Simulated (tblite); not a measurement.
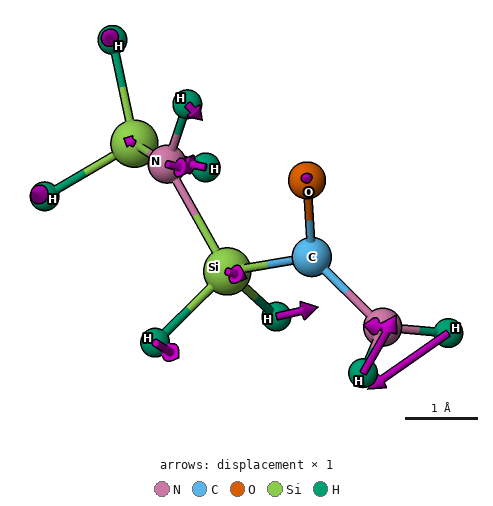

A relaxation of CH8N2OSi2. The starting structure is drawn; purple arrows show the displacements, at their true length. The two geometries are superimposed by the best rigid fit.

A ball-and-stick model, seen from a free direction.

Method: tblite 0.8.0, GFN2-xTB geometry optimisation, gas phase. 

Question: What happened in the run?

Answer: After 120 geometry steps the energy has fallen by 35.0 kcal/mol. The atom that moves furthest after the best rigid fit is an H atom (1.40 Å). Largest moves by element: H 1.40 Å, N 0.46 Å, Si 0.41 Å, O 0.15 Å, C 0.06 Å. Near-neighbour distances that change, for instance: C–Si 1.823 → 1.916 Å, C–N 1.432 → 1.351 Å, H–N 1.059 → 1.009 Å, C–O 1.260 → 1.218 Å. Among the angles between lasting bonds that change: Si–N–Si 117.7° → 130.4°, C–Si–N 112.1° → 102.9°, N–Si–H 116.5° → 108.3°. Groups turn about C–N by about 80°.

Cost: the GFN2-xTB geometry optimisation behind this (14 atoms in its input) took 0.62 s of wall time on one thread of Intel Xeon Platinum 8488C, with a peak memory of 0.18 GiB. The host was shared with other jobs.
